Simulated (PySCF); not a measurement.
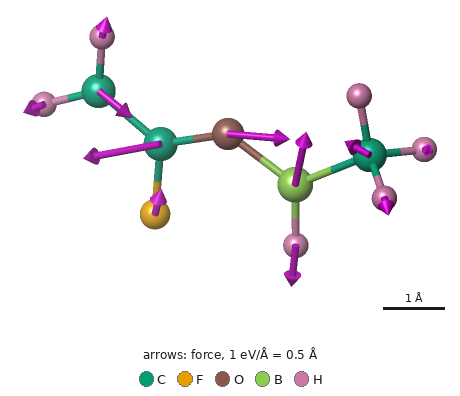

Starting geometry of C3H6BFO with the computed forces as purple arrows. Style: ball-and-stick. Shown at a tilt.

The start comes from GFN2-xTB. Its atoms were then displaced at random by about 0.01 Å.

All numbers below come from PBE0-D3(BJ)/def2-SVP geometry optimisation, gas phase in PySCF 2.14.0, density-fitted response routines. 

Q: Is this structure relaxed? If not, where do the atoms go?

A: It isn't relaxed: the largest force vector, on a C atom, is 3.08 eV/Å. The final displacements have little in common with the starting forces (cosine between the two patterns 0.21). After 5 geometry steps the energy has fallen by 0.169 eV. The atom that moves furthest after the best rigid fit is the F atom (0.17 Å). Largest moves by element: F 0.17 Å, H 0.11 Å, O 0.06 Å, C 0.06 Å, B 0.06 Å. Among the contacts that change: B–H 1.146 → 1.208 Å, C–O 1.288 → 1.337 Å, C–F 1.359 → 1.324 Å, B–C 1.583 → 1.559 Å. Among the angles between lasting bonds that change: C–C–F 119.8° → 122.2°, O–B–H 121.2° → 119.2°.

The PBE0-D3(BJ)/def2-SVP geometry optimisation behind this (12 atoms in its input) took 24 s of wall time on one thread of Arm Neoverse V2, with a peak memory of 0.46 GiB. The host was shared with other jobs, which can slow a run.
